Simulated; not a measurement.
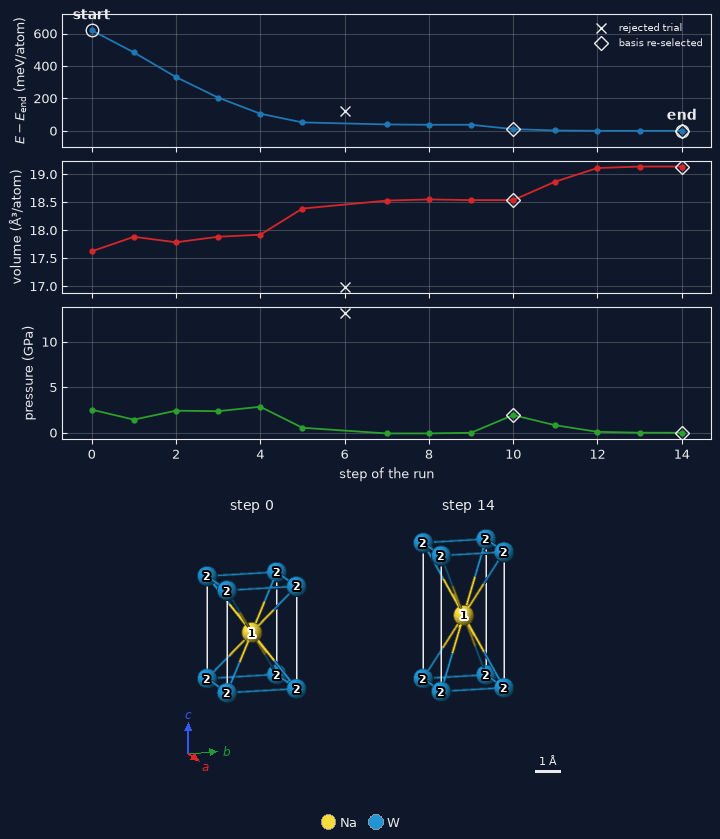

First and last geometry of a relaxation of crystalline NaW (a generated structure, set up in P4/mmm), with the history of the run. The picture is a ball-and-stick view of the cell of the calculation, seen slightly off an axis.

The calculation used DFT PBE, scalar-relativistic, plane waves, PAW. Set-up: plane-wave cutoff 420 eV; k-point mesh 20 × 20 × 14; occupations gaussian; smearing width 0.1 eV; no spin polarisation; cell and atoms relaxed; force threshold 0.01 eV/Å; at most 80 steps.

Q: What do the curves and the structures tell?

A: It converged. No atom moves by more than 0.005 Å relative to the cell. The volume changes by +8.6 %, with a = b 2.898 → 2.622 Å (−9.5 %), c 4.197 → 5.566 Å (+32.6 %). Near-neighbour distances that change, for instance: Na1–W2 2.933 → 3.344 Å, W2–W2 2.898 → 2.622 Å, Na1–Na1 2.898 → 2.622 Å. The space group stays P4/mmm (No. 123). The energy falls by 620 meV per atom in 11 accepted moves (14 points after the start). All forces vanish by symmetry, so only the cell relaxes. The pressure goes from 2.54 to 0.00 GPa. The line search rejected the trial step at point 6 of the run, counted from 0. The SCF was repeated twice at an unchanged geometry on a basis and grid sized afresh for the cell, which shifted the energy by 26.8 meV per atom at most.

```
step  E − E(0), meV/atom  pressure, GPa  volume, Å³/atom                      note
   0                0.00           2.54           17.624                          
   1             -136.02           1.44           17.884                          
   2             -288.39           2.43           17.786                          
   3             -415.00           2.37           17.885                          
   4             -514.19           2.86           17.921                          
   5             -567.97           0.55           18.388                          
   6             -498.88          13.19           16.985                  rejected
   7             -580.46          -0.07           18.530                          
   8             -582.50          -0.07           18.551                          
   9             -582.51           0.00           18.539                          
  10             -609.29           1.95           18.539  same geometry, new basis
  11             -617.80           0.83           18.869                          
  12             -619.75           0.10           19.112                          
  13             -619.76           0.01           19.138                          
  14             -619.85           0.00           19.138  same geometry, new basis
```

Run time: the PBE cell relaxation behind this (2 atoms in its input) took 3.3 min of wall time on one thread of Arm Neoverse V2, with a peak memory of 0.55 GiB. The command was `dft run input.yaml --threads 1 --pin off --max-ram 2560MiB --backend cpu --events-out ev --progress --plain --runs-dir out`. The host was shared, and the program was a development build.
